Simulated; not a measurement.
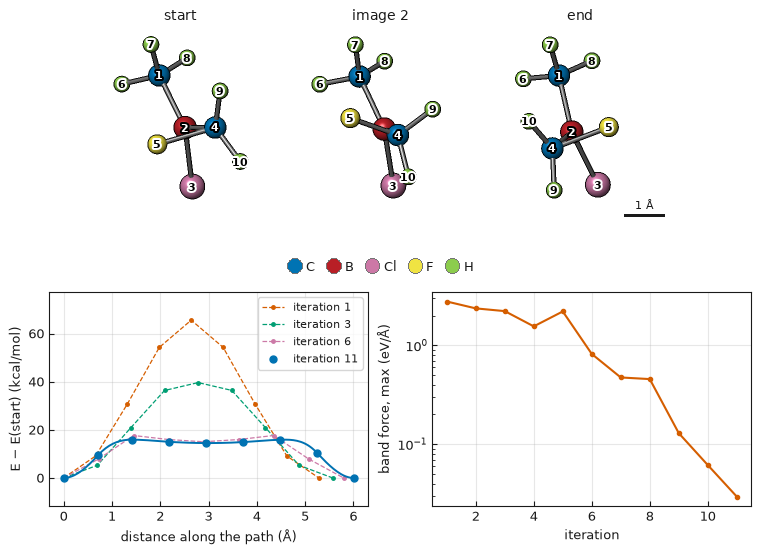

A nudged-elastic-band calculation for C₂H₅BClF. Images are numbered from 0 (start) to 8 (end). The plot follows the band through its iterations. The picture is a ball-and-stick view, seen from a free direction.

Level of theory: RKS PBE-D4/STO-3G. Set-up: 7 movable images; climbing image; force threshold 0.03 eV/Å; iteration limit 60; starting path by image-dependent pair potential.

> Did the band converge, and can the barrier be trusted?

The run is converged, with reservations. The band converged in 11 iterations. The largest component of the band force went from 2.8 to 0.03 eV/Å. The climbing image converged on the top of the path. Its vibrational analysis gives one imaginary mode (97i cm⁻¹), as a transition state must have. The first iteration put the highest image at 65.6 kcal/mol. The two ends have the same energy, and the highest point, image 2, lies 15.9 kcal/mol above the start.

Limits of the set-up: STO-3G is a minimal basis, so the numbers are rough.

Wall time of the runs: PBE-D4/STO-3G vibrational analysis, 30 s; PBE-D4/STO-3G path search (10 atoms), 56 s. They ran on one thread of AMD EPYC 9R45 (Zen 5). This isn't a like-for-like benchmark. The hosts were shared, and the program was a development build.
